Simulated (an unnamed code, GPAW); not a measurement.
# Geometry or basis: what sets the conductance of a Ag chain with CO on top of one atom, part 2 of 3

Aim: the conductance of a Ag chain with CO on top of one atom after relaxation, and whether geometry, basis or functional moves it most.

GPAW 26.7.0 and the unnamed code; unnamed-code plane waves; relaxation of the junction with the lead ends held; PAW set soft_1 (the session's first sound run).

So far. Step 2 (Relaxation): The relaxation lowered the energy of the cell by 0.973 eV.

### Step 3. Plane-wave reference (PBE)

Plane waves give the reference curve, free of the bias of atom-centred orbitals.

This step: unnamed-code plane waves; Landauer transmission by layers, zero bias; PAW set soft_1 (unnamed code).

input.yaml

```yaml
crystal:
  lattice:
    - [9.0, 0.0, 0.0]
    - [0.0, 9.0, 0.0]
    - [0.0, 0.0, 39.9]
  atoms:
    - { symbol: Ag, position: [0.5, 0.5, 0.0333333333] }
    - { symbol: Ag, position: [0.5, 0.5, 0.1] }
    - { symbol: Ag, position: [0.5, 0.5, 0.1666666667] }
    - { symbol: Ag, position: [0.5, 0.5, 0.2333333333] }
    - { symbol: Ag, position: [0.5, 0.5, 0.3] }
    - { symbol: Ag, position: [0.5199685643, 0.4907246157, 0.3695291997] }
    - { symbol: Ag, position: [0.4749026943, 0.5119279292, 0.4375947182] }
    - { symbol: Ag, position: [0.5978064889, 0.460394541, 0.499968268] }
    - { symbol: C, position: [0.8416949984, 0.4468381536, 0.501042872] }
    - { symbol: O, position: [0.9390345555, 0.5283783534, 0.5015832279] }
    - { symbol: Ag, position: [0.4746778882, 0.5116612688, 0.5624142065] }
    - { symbol: Ag, position: [0.519240826, 0.4906733105, 0.630451743] }
    - { symbol: Ag, position: [0.5, 0.5, 0.7] }
    - { symbol: Ag, position: [0.5, 0.5, 0.7666666667] }
    - { symbol: Ag, position: [0.5, 0.5, 0.8333333333] }
    - { symbol: Ag, position: [0.5, 0.5, 0.9] }
    - { symbol: Ag, position: [0.5, 0.5, 0.9666666667] }
kpoints:
  mp_grid: { grid: [1, 1, 2] }
hamiltonian:
  xc: pbe
  pseudopotentials: { kind: paw, paw: { folder: soft_1 } }
scf:
  occupations: { method: fermi_dirac, width: 0.1 }
output:
  transmission:
    leads: [[0, 1]]
    e_range: [-2, 2]
    de: 0.025
    kmesh: [1, 1]
    reduced_basis: true
  write_potential: true
  write_density: true
  volumetric_format: npy
```

Launch:

```bash
$ dft run input.yaml --threads 4 --pin off --max-ram 8192MiB --backend cpu --events-out ev --progress --plain --runs-dir out
```

Numbers of over 12 decimals in the logs are rounded to 6 here.

What it wrote:

```text
[...]
Crystal: 17 atoms, lattice volume = 3231.900 Å³
Basis set: ecut = 420 eV, 63033 PW (Γ)
Bands: 177, of which v1, the nominal top of the filled ones, is band 148 counted from 1 (147 counted from 0)
Symmetry: 1 space group operations
[...]
k-points: 2
[...]
SCF iter  10: F=-114655.850023 eV  HF=-114655.850023 eV  |F-HF|=2.04e-9  |Δ(HF+E_count)|=   1.55e-7  Δρ=1.22e-6  dr2=4.90e-8  ethr=3.39e-11  ⟨swp⟩=13.0  Hψ=1509  notcnv=0
SCF 1 converged in 10 iterations: F = -114655.850023 eV  dr2 = 4.90e-8
[...]
transmission: 50 of 300 steps passed
transmission: 100 of 300 steps passed
[...]
transmission: 300 of 300 steps passed
WARN: The output density's exchange-correlation potential varies sharply where the density is thin. Do not read a vacuum level from v_tot or v_xc, or from such a field of the output density. On a cell that repeats whose density bears no net charge and no dipole along the vacuum's axis use v_es (v_loc + v_h of the components); under efield.dipole_correction with no amplitude use v_es + v_field, which holds any externa [...]
SCF converged after 10 iterations
Free energy (F): -114655.850023 eV
[...]
Internal energy: -114655.653820 eV  (E = F + TS)
E sigma→0 (E₀):  -114655.751922 eV
Entropy (-TS):   -0.196203 eV (-11.541 meV/atom)
Fermi energy:    -3.190500 eV
[...]
--- Band table (eV) ---
  k-point 0: bands = [... 144 lower, -3.9975, -3.6614, -3.6038, -3.0449, -3.0114, -2.1785, -2.1406, -1.3016, ... 25 higher]
  k-point 1: bands = [... 144 lower, -3.8717, -3.8234, -3.3851, -3.3383, -2.6411, -2.6115, -1.6735, -1.6469, ... 25 higher]
--- Transmission ---
  basis      : 717 plane waves across, 50 finite elements along
  points     : 1, standing for a mesh of 1 x 1
  unconverged: the k-mesh may be too coarse, since an axis without vacuum has one point: set a kmesh with more there, and mesh_tolerance
  filling    : by the input's occupations and mesh, since the crystals that have channels conduct as metals do. If one of these is a semiconductor, that mesh has misplaced its level
  energies   : 161 from -2.000000 to 2.000000 eV about the Fermi level, 0.025000 eV apart; the leads are filled to 0.000000 eV, and channels, transmission and decay are at 0.000000 eV
  crystal 0  : Ag1, at the sites [0, 1], period 2.6600 Å, over 26.60 Å; its Hamiltonian steps by up to 2.2 meV
    offset         : up to 0.0000 Å between an atom of the period and one for which it stands
    filled         : 12.0 meV over the level at which it is neutral
    channels       : 1.000000e0 a spin
    conductance    : 9.5655e13 S/m² at 300 K; may be off by some 0.0 % by where its bands' edges are placed, 0.0 % from the distance to neutral
  junction   : crystal 0 to crystal 0, 0.70 to 37.94 Å
    transmission   : 9.674325e-1 a spin
    error estimate : 5.399833e-5 a spin from the reduction of the transverse basis, at the most 6.233705e-4 at -0.925000 eV
    conductance    : 9.2493e13 S/m² at 300 K (9.2493e13 on every other energy)
    error estimate : 0.0 % from the energy spacing and 0.0 % from band edges of the leads and from resonances (wavevectors taken as independent; lower de), 0.0 % from the reduction of the transverse basis, 0.0 % from the steps of its leads' Hamiltonians or their offsets (lay more layers), 0.1 % from the distance to neutral
    resistance     : 3.5744e-4 Ω µm² beyond half of each lead's own
```

The job ended after 2 min (4 threads of Arm Neoverse V2, shared host; peak memory 5 GiB; 5.7 min of CPU time).

In the SCF lines HF is the Harris–Foulkes energy and dr2 the Hartree energy of the density residual, in eV; the loop may stop once dr2 is under the threshold and the program's other checks hold. Hψ counts applications of the Hamiltonian.

This step gave:

| Item | Value |
| --- | --- |
| lead level | 0 eV from the Fermi level |
| transmission at the Fermi level (one spin) | 0.9674 |
| open channels of the lead at the Fermi level (one spin) | 1 |
| step of the potential along the lead | 2.2 meV |
| offset of the lead | 0 Å |
| filling of the lead less its bulk value, in size | 12 meV |
| conductance | 0.9669 G₀ |

One spin. Transmission, zone mean against energy, zero at the Fermi level:

```csv
energy (eV),"transmission, zone mean"
-2.0000,0.0176
-1.7500,0
-1.5000,0
-1.2500,0
-1.0000,0.830
-0.9250,0.931
-0.7500,0.873
-0.5000,0.853
-0.2500,0.923
0.0000,0.967
0.2500,0.983
0.5000,0.988
0.7500,0.988
1.0000,0.986
1.2500,0.985
1.5000,0.991
1.7000,1.000
1.7500,0.999
2.0000,0.661
```

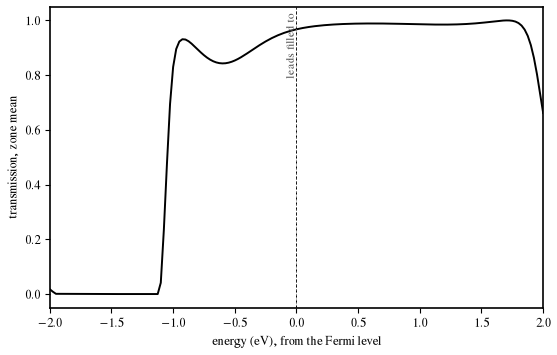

Transmission, zone mean against energy.

One spin. Table of open channels, zone mean by energy, zero at the Fermi level:

| energy (eV) | open channels, zone mean |
| --- | --- |
| -2.000 | 3 |
| -1.500 | 0 |
| -1.000 | 1 |
| -0.500 | 1 |
| 0.000 | 1 |
| 0.500 | 1 |
| 1.000 | 1 |
| 1.500 | 1 |
| 2.000 | 1 |

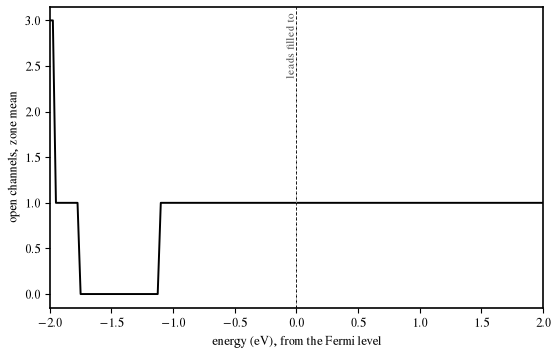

Open channels, zone mean against energy.

Crystal 0, spin -, k parallel (0, 0); distinct values, listed up to 1.5 1/Å. Im kz of the slowest decaying states against energy, zero at the Fermi level:

```csv
energy (eV),decay 1 (Å⁻¹),decay 2 (Å⁻¹),decay 3 (Å⁻¹),decay 4 (Å⁻¹)
-2.000,0.584,0.774,1.34,1.35
-1.500,0.251,0.313,0.313,0.383
-1.000,0.416,0.416,0.431,1.09
-0.500,0.472,0.472,0.553,1.17
0.000,0.500,0.647,1.12,1.17
0.500,0.507,0.719,1.05,1.12
1.000,0.495,0.495,0.776,0.986
1.500,0.463,0.822,0.914,1.03
2.000,0.408,0.836,0.859,0.978
```

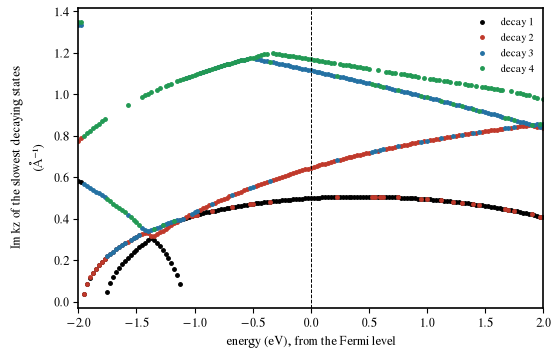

Im kz of the slowest decaying states against energy.

Crystal 0, spin -, k parallel (0, 0). Table of Re kz of states that move upwards by energy, zero at the Fermi level:

```
energy (eV)  channel 1 (Å⁻¹)  channel 2 (Å⁻¹)  channel 3 (Å⁻¹)
    -2.0000           -0.107           -0.107            0.939
    -1.7500                -                -                -
    -1.5000                -                -                -
    -1.2500                -                -                -
    -1.0000            0.194                -                -
    -0.7500            0.352                -                -
    -0.5000            0.452                -                -
    -0.2500            0.530                -                -
     0.0000            0.594                -                -
     0.2500            0.648                -                -
     0.5000            0.696                -                -
     0.7500            0.740                -                -
     1.0000            0.780                -                -
     1.2500            0.817                -                -
     1.5000            0.851                -                -
     1.7500            0.884                -                -
     2.0000            0.916                -                -
```

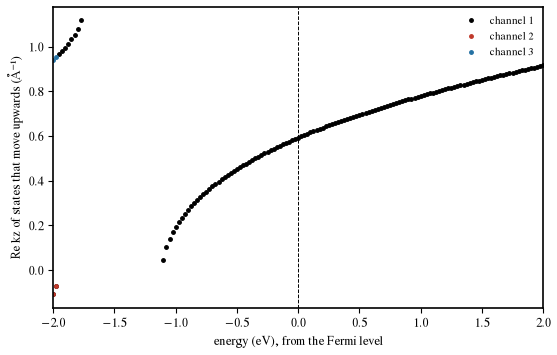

Re kz of states that move upwards against energy.

The electrostatic potential energy of an electron (with the applied field's), less the Fermi level, planar mean oscillates, so the rows of the table below give means over windows of 2.66 Å about each position, cut where the curve ends. Its maxima inside the range that stand out by 2 % of the span (Å: eV): 2.7: 4.83, 5.3: 4.83, 8.0: 4.82, 10.6: 4.81, 13.3: 4.78, 16.1: 4.69, 18.6: 4.39, 21.3: 4.38, 23.8: 4.69, 26.6: 4.78, 29.3: 4.81, 31.9: 4.82, 34.6: 4.83, 37.2: 4.83. Its first 14 minima: 1.3: 3.76, 4.0: 3.76, 6.7: 3.76, 9.3: 3.75, 12.1: 3.72, 14.8: 3.64, 17.6: 3.53, 19.9: 1.55, 22.3: 3.53, 25.1: 3.64, 27.8: 3.72, 30.6: 3.75, 33.2: 3.76, 35.9: 3.76.

The electrostatic potential energy of an electron (with the applied field's), less the Fermi level, planar mean by z; means over each step:

```csv
z (Å),"electrostatic potential energy of an electron (with the applied field's), less the Fermi level, planar mean (eV)"
1.33,4.25
3.99,4.24
6.65,4.24
9.31,4.23
11.97,4.20
14.63,4.13
17.29,4.02
19.95,3.15
22.61,4.01
25.27,4.13
27.93,4.20
30.59,4.23
33.25,4.24
35.91,4.24
38.57,4.21
```

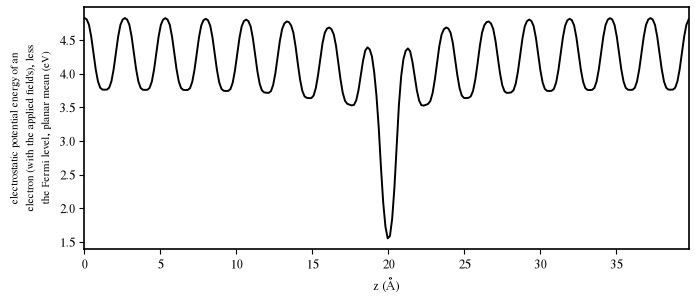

Electrostatic potential energy of an electron (with the applied field's), less the Fermi level, planar mean, plotted against z.

The valence density, planar mean oscillates, so the rows of the table below give means over windows of 2.66 Å about each position, cut where the curve ends. Its first 14 maxima inside the range that stand out by 2 % of the span (Å: e/Å³): 1.3: 0.239, 4.0: 0.239, 6.7: 0.239, 9.3: 0.239, 12.0: 0.239, 14.8: 0.238, 17.4: 0.239, 19.9: 0.360, 22.5: 0.239, 25.1: 0.238, 27.9: 0.239, 30.6: 0.239, 33.2: 0.239, 35.9: 0.239. Its minima: 2.7: 0.0112, 5.3: 0.0112, 8.0: 0.0112, 10.6: 0.0113, 13.3: 0.00975, 16.1: 0.0105, 18.6: 0.0162, 21.3: 0.0170, 23.8: 0.0105, 26.6: 0.00973, 29.3: 0.0113, 31.9: 0.0112, 34.6: 0.0112, 37.2: 0.0112.

Table of valence density, planar mean by z; means over each step:

```csv
z (Å),"valence density, planar mean (e/Å³)"
1.33,0.0882
3.99,0.0882
6.65,0.0882
9.31,0.0882
11.97,0.0880
14.63,0.0878
17.29,0.0887
19.95,0.135
22.61,0.0887
25.27,0.0878
27.93,0.0880
30.59,0.0882
33.25,0.0882
35.91,0.0882
38.57,0.0927
```

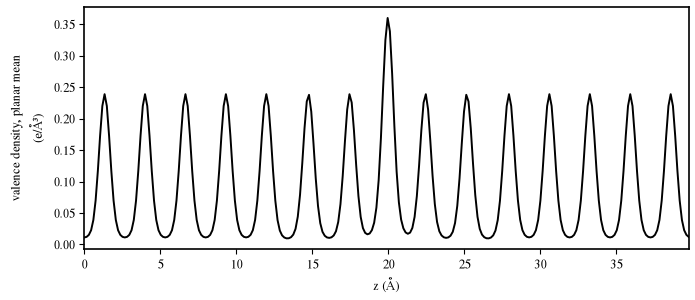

Valence density, planar mean, plotted against z.

T at the Fermi level is 0.967 of 1 open channels a spin.

### Step 4. Double-zeta polarised basis

Localised orbitals split the wire into layers that couple to their neighbours alone, which is what the Green's function method needs; double zeta with polarisation is the usual level for numbers.

This step: GPAW LCAO, PAW setups; Landauer transmission from Green's functions with principal layers (ASE), zero bias (GPAW 26.7.0).

run.py

```python
import json
import numpy as np
from ase import Atoms
from ase.transport.calculators import TransportCalculator
from gpaw import GPAW, FermiDirac
from gpaw.lcao.tools import get_lcao_hamiltonian
from scipy.linalg import eigh

# The junction with lead layers at both ends, along the third cell vector
device = Atoms(
    ['Ag', 'Ag', 'Ag', 'Ag', 'Ag', 'Ag', 'Ag', 'Ag', 'C', 'O', 'Ag', 'Ag', 'Ag', 'Ag', 'Ag', 'Ag', 'Ag'],
    positions=[
        [4.50000, 4.50000, 1.33000],
        [4.50000, 4.50000, 3.99000],
        [4.50000, 4.50000, 6.65000],
        [4.50000, 4.50000, 9.31000],
        [4.50000, 4.50000, 11.97000],
        [4.67972, 4.41652, 14.74422],
        [4.27412, 4.60735, 17.46003],
        [5.38026, 4.14355, 19.94873],
        [7.57525, 4.02154, 19.99161],
        [8.45131, 4.75541, 20.01317],
        [4.27210, 4.60495, 22.44033],
        [4.67317, 4.41606, 25.15502],
        [4.50000, 4.50000, 27.93000],
        [4.50000, 4.50000, 30.59000],
        [4.50000, 4.50000, 33.25000],
        [4.50000, 4.50000, 35.91000],
        [4.50000, 4.50000, 38.57000]],
    cell=[[9.0, 0.0, 0.0], [0.0, 9.0, 0.0], [0.0, 0.0, 39.9]],
    pbc=True)

# One principal layer of the lead: the first 4 atoms of the device
lead = Atoms(
    ['Ag', 'Ag', 'Ag', 'Ag'],
    positions=[
        [4.50000, 4.50000, 1.33000],
        [4.50000, 4.50000, 3.99000],
        [4.50000, 4.50000, 6.65000],
        [4.50000, 4.50000, 9.31000]],
    cell=[[9.0, 0.0, 0.0], [0.0, 9.0, 0.0], [0.0, 0.0, 10.64]],
    pbc=True)

settings = dict(mode='lcao', basis='dzp', xc='PBE', h=0.18,
                occupations=FermiDirac(0.1), maxiter=250,
                mixer=dict(beta=0.1, nmaxold=8, weight=100.0),
                convergence=dict(density=0.0001))
energies = np.arange(-2, 2 + 1e-9, 0.025)
eta = 0.0001
n1, n2 = 1, 1
# k and -k transmit alike, so half of the mesh across the current serves
mesh = [(i, j) for i in range(n1) for j in range(n2) if (i, j) <= (-i % n1, -j % n2)]
weights = np.array([1 if (i, j) == (-i % n1, -j % n2) else 2 for i, j in mesh]) / (n1 * n2)

# [... helper functions left out ...]
fermi_lead = ground_state(lead, (1, 1, 11), 'lead.txt')
fermi_device = ground_state(device, (1, 1, 2), 'device.txt')
# [... loop over the mesh left out, but for ...]
        # Shift the lead onto the potential of the device's first layer
        shift = ((H[:, 0, 0] - H0[:, 0, 0]) / S0[0, 0]).real.mean()
# [...]
kT = 8.617333e-5 * 300
bias = [0.1, 0.2, 0.5, 1.0, 1.5, 2.0]
# [... integrals and printing left out ...]
```

Launch:

```bash
$ OMP_NUM_THREADS=1 OPENBLAS_NUM_THREADS=1 python run.py
```

What it wrote:

```text
basis functions: device 431, principal layer 108
Fermi level: lead -3.7835 eV, device -3.6579 eV; lead shifted by -0.0036 eV
largest coupling past the next layer 3.56e-05 eV, largest misfit of the first layer 0.010 eV
  E-E_F (eV)   T (one spin)  [channel counts left out]
    -2.000    1.7634e-01
    -1.975    1.2564e-01
    -1.950    8.8201e-02
    -1.925    6.0954e-02
    -1.900    4.1388e-02
    -1.875    2.7488e-02
    -1.850    1.7663e-02
    -1.825    1.0660e-02
    -1.800    5.3563e-03
    -1.775    5.5234e-04
    -1.750    4.8026e-04
    -1.725    3.8188e-04
    -1.700    2.8472e-04
    -1.675    1.9646e-04
    -1.650    1.1869e-04
    -1.625    4.9668e-05
[...]
1.825    9.6155e-01
     1.850    9.3707e-01
     1.875    9.0150e-01
     1.900    8.5301e-01
     1.925    7.9227e-01
     1.950    7.2441e-01
     1.975    6.5920e-01
     2.000    6.0831e-01
conductance at 300 K: 0.96803 G0 a cell; thermopower -0.7278 uV/K
current from the zero-bias T(E) at 0.1 V: 7.4989 uA
current from the zero-bias T(E) at 0.2 V: 14.989 uA
current from the zero-bias T(E) at 0.5 V: 37.327 uA
current from the zero-bias T(E) at 1.0 V: 73.719 uA
current from the zero-bias T(E) at 1.5 V: 109.55 uA
current from the zero-bias T(E) at 2.0 V: 145.9 uA
```

This step gave:

```
conductance                                    : 0.9680 G₀
largest coupling past the next principal layer : 3.56e-5 eV
largest misfit of the first principal layer    : 0.01045 eV
shift that aligns the lead                     : -0.003580 eV
basis functions of the junction                : 431
basis functions of a principal layer           : 108
transmission at the Fermi level (one spin)     : 0.9685
```

One spin. Transmission, zone mean against energy, zero at the Fermi level:

```
energy (eV)  transmission, zone mean
     -2.000                    0.176
     -1.800                  0.00536
     -1.600                   2.2e-8
     -1.400                   2.3e-8
     -1.200                   2.3e-8
     -1.075                    0.383
     -1.000                    0.829
     -0.925                    0.952
     -0.800                    0.909
     -0.600                    0.852
     -0.400                    0.886
     -0.200                    0.939
      0.000                    0.969
      0.200                    0.981
      0.400                    0.986
      0.600                    0.987
      0.800                    0.987
      1.000                    0.985
      1.200                    0.984
      1.400                    0.987
      1.600                    0.996
      1.675                    0.998
      1.800                    0.978
      2.000                    0.608
```

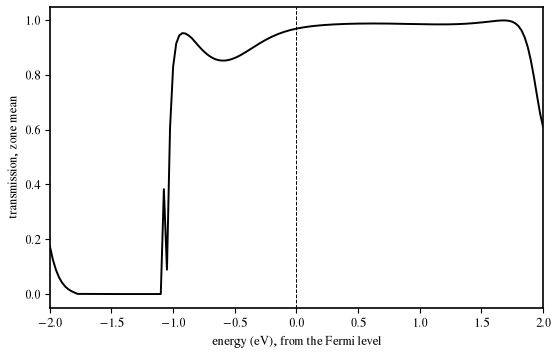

Transmission, zone mean, plotted against energy.

Not self-consistent under bias; the bias window is split evenly. The current through one cell, from the zero-bias transmission by bias:

| bias (V) | current through one cell, from the zero-bias transmission (μA) |
| --- | --- |
| 0.100 | 7.50 |
| 0.200 | 15.0 |
| 0.500 | 37.3 |
| 1.000 | 73.7 |
| 1.500 | 110 |
| 2.000 | 146 |

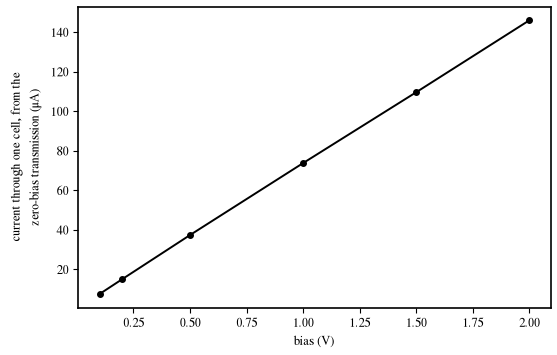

Current through one cell, from the zero-bias transmission, plotted against bias.

Table of transmission of the three most open eigenchannels by energy, zero at the Fermi level:

```csv
energy (eV),channel 1,channel 2,channel 3
-2.000,0.108,0.0652,0.00322
-1.800,0.00299,0.00231,6.3e-5
-1.600,2.2e-8,7.5e-11,0
-1.400,2.3e-8,0,0
-1.200,2.3e-8,0,0
-1.000,0.829,4.0e-10,3.9e-12
-0.800,0.909,1.7e-8,0
-0.600,0.852,1.9e-8,0
-0.400,0.886,2.0e-8,0
-0.200,0.939,2.0e-8,0
0.000,0.969,2.1e-8,0
0.200,0.981,2.1e-8,0
0.400,0.986,2.1e-8,0
0.600,0.987,2.1e-8,0
0.800,0.987,2.1e-8,0
1.000,0.985,2.1e-8,0
1.200,0.984,2.1e-8,0
1.400,0.987,2.1e-8,0
1.600,0.996,2.0e-8,0
1.800,0.978,2.0e-8,0
2.000,0.608,1.9e-8,0
```

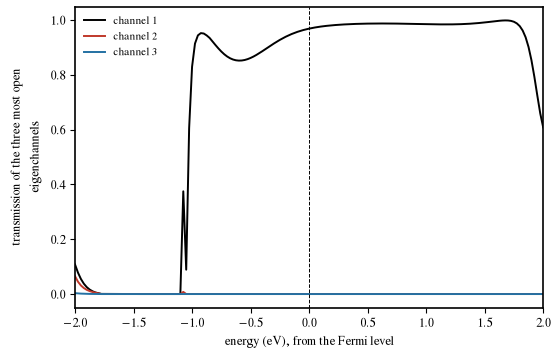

Transmission of the three most open eigenchannels against energy.

At the Fermi level T is 0.969 against 0.967 in plane waves. Couplings past the next layer reach 3.6e-5 eV, small enough to drop; the matrix elements of the cell's first layer differ from the bulk lead's by up to 0.010 eV. That layer keeps its own values in the calculation, and only beyond it is the lead taken as perfect. The Fermi levels of lead and junction count from different zeros of potential, one for each periodic cell; with both set to zero, the small remaining shift is what aligns them. By hand: G = 0.9680 × 77.48 μS = 75.0 μS, a resistance of 13.3 kΩ; at 0.1 V a linear junction would pass 7.50 μA, and the integral over the bias window gives 7.50 μA.

(Continued in part 3 of 3.)

[Logs are printed without paths, hosts, clocks, repeated set-up lines and the standing remarks that a program may print on its own settings, such as how far it seeks lower states.]

[Hosts, paths, dates, database ids (printed as entryN), source tags and the programs' standing remarks are cut or masked in the printed files.]
